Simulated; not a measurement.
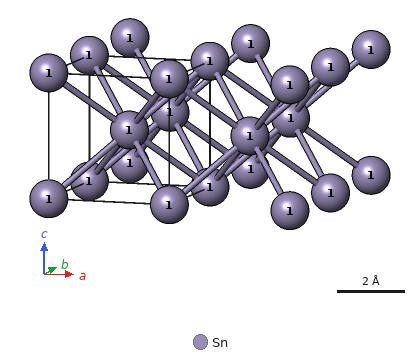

*The structure as given in the input (ball-and-stick view of the cell 2 times as large as that of the calculation, set on its symmetry axes, repeated 2 × 2 × 1, seen slightly off an axis; atoms are numbered from 1 in the order of the input). An atom can appear more than once, as a periodic image.*

Near neighbours in the periodic cell (some may lie outside the picture): Sn has 8 Sn at 3.29 Å.

# Sn: single-point calculation

- system: Sn (Im-3m, 1 atom in the cell)
- method: DFT, PBE, plane waves, PAW, spin-orbit coupling

The structure was built on a prototype by a generator; it need not be a known phase. Figures and captions count atoms from 1; the log counts them from 0 in places.

## Input
```yaml
crystal:
  lattice:
    - [-1.9009315874, 1.9009315874, 1.9009315874]
    - [1.9009315874, -1.9009315874, 1.9009315874]
    - [1.9009315874, 1.9009315874, -1.9009315874]
  atoms:
    - { symbol: Sn, position: [0.0, 0.0, 0.0] }
basis:
  ecutwfc: 420
  ecutrho_ratio: 4
kpoints:
  mp_grid: { grid: [10, 10, 10] }
hamiltonian:
  xc: pbe
scf:
  occupations: { method: gaussian, width: 0.05 }
  lower_state_search: light
output:
  forces: true
  stress: true
magnetization:
  noncollinear: true
  spin_orbit: true
```

Machine: 4 threads of Arm Neoverse V1, 24 GiB of memory available, shared host.

Launched with:
```bash
dft run input.yaml --threads 4 --pin off --max-ram 9216MiB --backend cpu --events-out ev --progress --plain --runs-dir out
```

## Output
```
Engine: dft, aarch64-unknown-linux-gnu
Pseudopotentials: kind: paw_fr
Pseudopotential: Sn, paw_fr, valence charge 14, recommended cutoff 420 eV (normal), Sn.paw#standard-fr
Functional definition: PBE
  parameter kappa = 0.804
  parameter beta = 0.06672455060314922
  exchange = pbe_x(kappa = kappa, mu = beta*pi^2/3)
  correlation = pbe_c(beta = beta)
non-collinear run that drives no moment, with spin-orbit: no starting moment large enough to seed its density (crystal.atoms[].spin), no starting occupations that ask for one, no magnetisation constraint and no magnetic field, so the semilocal B_xc is pinned to zero
Crystal: 1 atoms, lattice volume = 27.476 Å³
Basis set: ecut = 420 eV, 555 PW (Γ), exchange–correlation on 48×48×48 points (8 copies of the dense FFT grid, shifted against one another)
Bands: 22, of which v1, the nominal top of the filled ones, is band 14 counted from 1 (13 counted from 0)
Symmetry: 48 space group operations + 48 with time reversal
Magnetic group: BNS 229.141 (UNI 1643), of the structure as read, at distance tolerance 3.0e-5 Å
k-points: 47 of 1000
Projection manifold: j_resolved (fully-relativistic pseudo-atomic orbitals)
Non-local potential: Sn, projectors of the file, l = 0: 2, l = 1: 4, l = 2: 4, l = 3: 4
PAW form: soft (Blöchl's): semilocal exchange-correlation on the pseudo side does not see the compensation charge
PAW one-centre angular grid: Sn, 590 points (default); XC on 64 Gauss nodes
Initial density: superposition of atomic densities (chi_scale 0.1, normalization cell)
Initial wavefunctions: pseudopotential atomic-orbital guess
Functional: x = pbe(κ = 0.804, μ = 0.2195149727645171), c = pbe(β = 0.06672455060314922)
SCF iter   1: F=—  HF=-6026.285726 eV  |F-HF|=—  |Δ(HF+E_count)|=         —  Δρ=9.68e-3  dr2=3.05e-2  dr2_m=0.00e0 (ungated)  ethr=3.10e-3  |M|=0.00e0 ∫|m|=0.00e0 μB  |m|>n=0.0e0 m-floor=0.0e0 τ_xc=0.0e0  β_m=0.30  ⟨swp⟩=8.9  Hψ=3346  notcnv=0  defer=2
preconditioner: auto → none  [insulator: Δε(μ)=0.088 eV  Ē_g=22.889 eV  σ=0.050 eV  W_gap=0.75  n_scr=12 (ndim 8)  ℏωp=26.5 eV  f_vac=0.000  D(μ)=0.38/eV (n_scr^D=0)  ε∞_Penn≈2.3]
SCF iter   2: F=—  HF=-6026.278025 eV  |F-HF|=—  |Δ(HF+E_count)|=   7.70e-3  Δρ=6.63e-3  dr2=1.33e-2  dr2_m=0.00e0 (ungated)  ethr=2.18e-4  |M|=0.00e0 ∫|m|=0.00e0 μB  |m|>n=0.0e0 m-floor=0.0e0 τ_xc=0.0e0  β_m=0.58  ⟨swp⟩=2.0  Hψ=822  notcnv=0  defer=144
SCF iter   3: F=—  HF=-6026.275787 eV  |F-HF|=—  |Δ(HF+E_count)|=   2.24e-3  Δρ=2.28e-3  dr2=1.02e-3  dr2_m=0.00e0 (ungated)  ethr=9.49e-5  |M|=0.00e0 ∫|m|=0.00e0 μB  |m|>n=0.0e0 m-floor=0.0e0 τ_xc=0.0e0  β_m=0.79  ⟨swp⟩=2.1  Hψ=898  notcnv=0  defer=144
SCF iter   4: F=—  HF=-6026.275636 eV  |F-HF|=—  |Δ(HF+E_count)|=   1.50e-4  Δρ=1.56e-3  dr2=6.36e-4  dr2_m=0.00e0 (ungated)  ethr=7.29e-6  |M|=0.00e0 ∫|m|=0.00e0 μB  |m|>n=0.0e0 m-floor=0.0e0 τ_xc=0.0e0  β_m=0.64  ⟨swp⟩=2.0  Hψ=890  notcnv=0  defer=144
SCF iter   5: F=—  HF=-6026.275309 eV  |F-HF|=—  |Δ(HF+E_count)|=   3.28e-4  Δρ=6.68e-4  dr2=1.22e-4  dr2_m=0.00e0 (ungated)  ethr=4.54e-6  |M|=0.00e0 ∫|m|=0.00e0 μB  |m|>n=0.0e0 m-floor=0.0e0 τ_xc=0.0e0  β_m=0.82  ⟨swp⟩=2.7  Hψ=837  notcnv=0  defer=144
SCF iter   6: F=—  HF=-6026.275236 eV  |F-HF|=—  |Δ(HF+E_count)|=   7.26e-5  Δρ=1.46e-4  dr2=5.72e-6  dr2_m=0.00e0 (ungated)  ethr=8.68e-7  |M|=0.00e0 ∫|m|=0.00e0 μB  |m|>n=0.0e0 m-floor=0.0e0 τ_xc=0.0e0  β_m=0.91  ⟨swp⟩=2.0  Hψ=753  notcnv=0  defer=144
SCF iter   7: F=—  HF=-6026.275232 eV  |F-HF|=—  |Δ(HF+E_count)|=   4.22e-6  Δρ=1.77e-5  dr2=8.08e-8  dr2_m=0.00e0 (ungated)  ethr=7.14e-10  |M|=0.00e0 ∫|m|=0.00e0 μB  |m|>n=0.0e0 m-floor=0.0e0 τ_xc=0.0e0  β_m=0.96  ⟨swp⟩=3.2  Hψ=2031  notcnv=0
SCF iter   8: F=-6026.275232 eV  HF=-6026.275232 eV  |F-HF|=4.07e-10  |Δ(HF+E_count)|=   5.34e-8  Δρ=1.07e-6  dr2=3.30e-10  dr2_m=0.00e0 (ungated)  ethr=5.77e-10  |M|=0.00e0 ∫|m|=0.00e0 μB  |m|>n=0.0e0 m-floor=0.0e0 τ_xc=0.0e0  ⟨swp⟩=2.6  Hψ=1845  notcnv=0
SCF 1 converged in 8 iterations: F = -6026.275232 eV  dr2 = 3.30e-10
  greatest PAW one-centre occupation: 0.991 electrons in one spin orbital (limit 2), on the Sn atom at site 0 (counted from 0), in its partial waves of l = 2
SCF converged after 8 iterations
Magnetization: |M| = 0.0000 μB,  M = (+0.0000, +0.0000, +0.0000) μB
Absolute magnetization: 0.0000 μB (∫|m|)
  site 0: m = (+0.0000, +0.0000, +0.0000) μB, |m| = 0.0000 μB  (R = 1.36 Å)
Free energy (F): -6026.275232 eV
Harris-Foulkes:  -6026.275232 eV  (|F-HF|=4.07e-10)
Internal energy: -6026.274715 eV  (E = F + TS)
E sigma→0 (E₀):  -6026.274974 eV
Entropy (-TS):   -0.000516 eV (-0.516 meV/atom)
Fermi energy:    10.623353 eV
--- Per-component energies (eV) ---
  E_band       = -82.960146
  E_kinetic    = 185.937061
  E_local      = -830.452463  (includes V_loc(G=0)·N_el)
  E_nonlocal   = -32.480611
  E_hartree    = 521.667352
  E_xc         = -383.029140
  E_vxc        = -96.234733  (∫ρ·V_xc dr)
  E_paw        = -4137.116116  (= ΣΔE_a)
  E_vpaw       = -353.064943  (= ΣTr[D̂ρ^β])
  E_aug_tail   = -0.000000  (compensation charges beyond the density's cutoff)
  E_ewald      = -1350.800797
  E_smearing   = -0.000516  (= −TS)
  E_closure    = -0.000000  (closes the sum)
  Σ components = -6026.275232   (vs F -6026.275232, Δ=0.00e0)
--- Forces (eV/Å), atoms counted from 1 ---
  atom   1  Sn     0.00000000    -0.00000000     0.00000000
  max |Σ_I F_I| component: 2.79e-30 eV/Å
--- Stress (GPa, compression-positive) ---
        0.024429      -0.000000       0.000000
        0.000000       0.024429      -0.000000
        0.000000      -0.000000       0.024429
  P = ⅓ Tr σ = 0.0244 GPa (0.244 kbar)
```

## Key numbers

```tsv
quantity	value
outcome	converged
space group (tolerance 0.01 Å)	Im-3m (229)
electrons treated	14
free energy	−6026.2752 eV
Fermi energy	10.623 eV
net moment of the cell	0.00 μB
integrated absolute moment	0.00 μB
pressure	0.02 GPa
largest force (length of the vector)	under 0.001 eV/Å
wall time	1.4 s (CPU time 4.7 s)
peak memory	0.39 GiB
```

Settings chosen away from the usual ones: scf.lower_state_search = "light".
